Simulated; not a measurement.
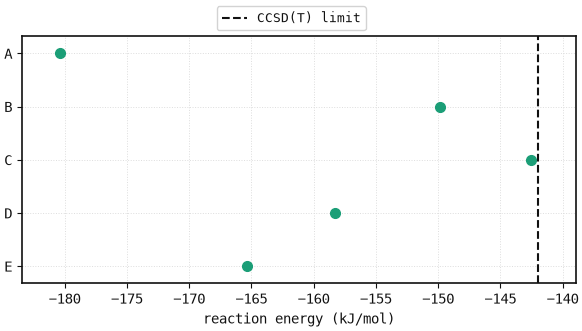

Electronic reaction energy of CH₅ClO₂Ti ([CH3][Ti]([OH])([OH])[Cl]) + H₂O (O) → TiH₃O₃Cl ([OH][Ti]([OH])([OH])[Cl]) + CH₄ (C) (SMILES in brackets) at several levels (functionals in def2-TZVPP unless a basis is named), isolated molecules at PBE0-D4 triple-zeta geometries, minima by their frequencies, no zero-point or thermal terms. The line is frozen-core CCSD(T) at the basis limit (MP2 extrapolated from triple and quadruple zeta, plus CCSD(T) less MP2 in a smaller set). The distance of MP2/def2-SVP and CCSD/def2-SVP to the limit includes basis error. The limit lies 8.3 kJ/mol from CCSD(T)/def2-TZVPP, so the line itself is uncertain by a part of that.

### The letters stand for CAM-B3LYP-D4, CCSD/def2-SVP, MP2/def2-SVP, MP2/def2-limit and ωB97M-V. Which is which?

A: MP2/def2-SVP (−180.4 kJ/mol); B: ωB97M-V (−149.9 kJ/mol); C: MP2/def2-limit (−142.5 kJ/mol); D: CAM-B3LYP-D4 (−158.3 kJ/mol); E: CCSD/def2-SVP (−165.3 kJ/mol).

Caveats: no scalar relativity up to krypton; outer-core shells are correlated without core-valence functions, which makes the correlated values less sure.
